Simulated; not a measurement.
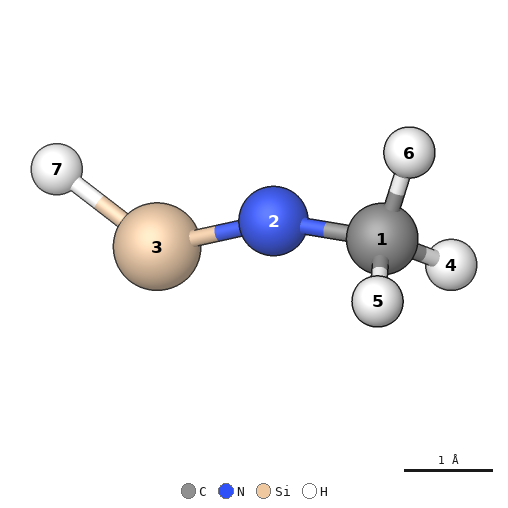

Numbered structure. State: charge +1, singlet. The computed structure is the end point of a PBE-D4/def2-SVP optimisation. No frequency run is at hand to confirm it as a minimum.

What is the geometry at C1?

Answer. C1 has 4 neighbours (N2 at 1.40, H4 at 1.11, H5 at 1.11, H6 at 1.12 Å); the arrangement is tetrahedral.

How are the neighbours of atom 3 arranged?

Answer. Si3 has 2 neighbours (N2 at 1.58, H7 at 1.50 Å); the arrangement is bent.

Timing: the calculation behind this (7 atoms in its input) took 13 s of wall time on 2 threads of Intel Xeon Platinum 8259CL. The host was shared with other jobs. The program was a development build.
